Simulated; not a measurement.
# AlAs(110) slabs: ionisation potential against thickness (PBEsol, PAW set soft_1)

How thick must AlAs(110) slabs be for steady band edges?

All values are computed: unnamed code, PBEsol, plane waves, PAW set soft_1, scalar-relativistic unless marked; slabs or sheets with vacuum, the vacuum level from the planar mean of the electrostatic potential. 1×1 cells on a fixed bulk lattice, relaxed; L is the slab's thickness including one mean plane spacing.

| L (Å) | planes | ionisation potential (eV) | affinity (eV) | gap (eV) |
| --- | --- | --- | --- | --- |
| 10.5 | 5 | 5.38 | 4.67 | 0.71 |
| 14.5 | 7 | 5.35 | 4.61 | 0.74 |
| 18.5 | 9 | 5.34 | 4.50 | 0.84 |
| 22.5 | ? | ? | ? | ? |
| 30.6 | 15 | 5.35 | 4.46 | 0.89 |

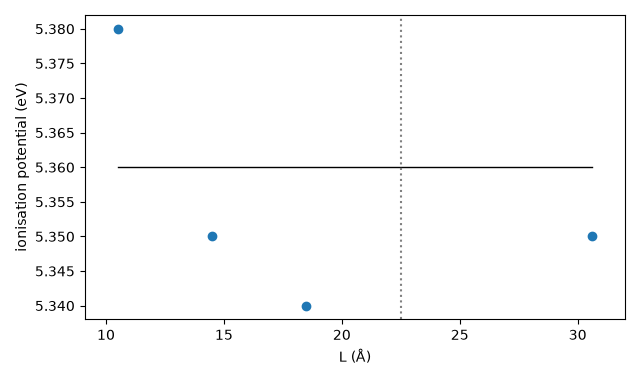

The shown rows (points), the fit (line) and the place of the withheld row (dotted).

**Fit.** The shown values lie within 0.02 eV of their mean, 5.36 eV, with no steady drift. The mean serves as the estimate. The gap goes from 0.71 to 0.89 eV, so it doesn't close as confined bulk bands would. In the thickest slab the lowest empty level (37 % in the top region, 0 % in the middle) keeps to the faces, so a surface state forms that edge.

**The withheld row.** The prediction is the mean = 5.36 eV. The run gave planes 11, ionisation potential 5.35 eV, affinity 4.49 eV, gap 0.86 eV. The miss in ionisation potential is -0.01 eV, within the scatter of the fitted rows.

Kohn–Sham gaps are too small, so the affinities are too large and the ionisation potentials usually too small; differences between like compounds are more trustworthy than the values.

Measured cost of this study's runs, whether or not they are used above (PBEsol, AlAs, cutoff 420 eV), on shared hosts:

| run | atoms | k-mesh | hardware | wall time |
| --- | --- | --- | --- | --- |
| relaxation of atoms | 10 | 6×4×1 | 4 threads of Arm Neoverse V2 | 37 s |
| SCF, states at listed k-points and DOS | 10 | 8×6×1 | 4 threads of Arm Neoverse V2 | 70 s |
| relaxation of atoms | 14 | 6×4×1 | 4 threads of Arm Neoverse V1 | 66 s |
| SCF, states at listed k-points and DOS | 14 | 8×6×1 | 4 threads of Arm Neoverse V1 | 1.8 min |
| relaxation of atoms | 18 | 6×4×1 | 4 threads of Intel Xeon 6975P-C (Granite Rapids) | 76 s |
| SCF, states at listed k-points and DOS | 18 | 8×6×1 | 4 threads of Intel Xeon 6975P-C (Granite Rapids) | 1.8 min |
| relaxation of atoms | 22 | 6×4×1 | 4 threads of Intel Xeon 6975P-C (Granite Rapids) | 96 s |
| SCF, states at listed k-points and DOS | 22 | 8×6×1 | 4 threads of Intel Xeon 6975P-C (Granite Rapids) | 2.4 min |
| relaxation of atoms | 30 | 6×4×1 | 4 threads of Arm Neoverse V1 | 5.6 min |
| SCF, states at listed k-points and DOS | 30 | 8×6×1 | 4 threads of Arm Neoverse V1 | 9.5 min |
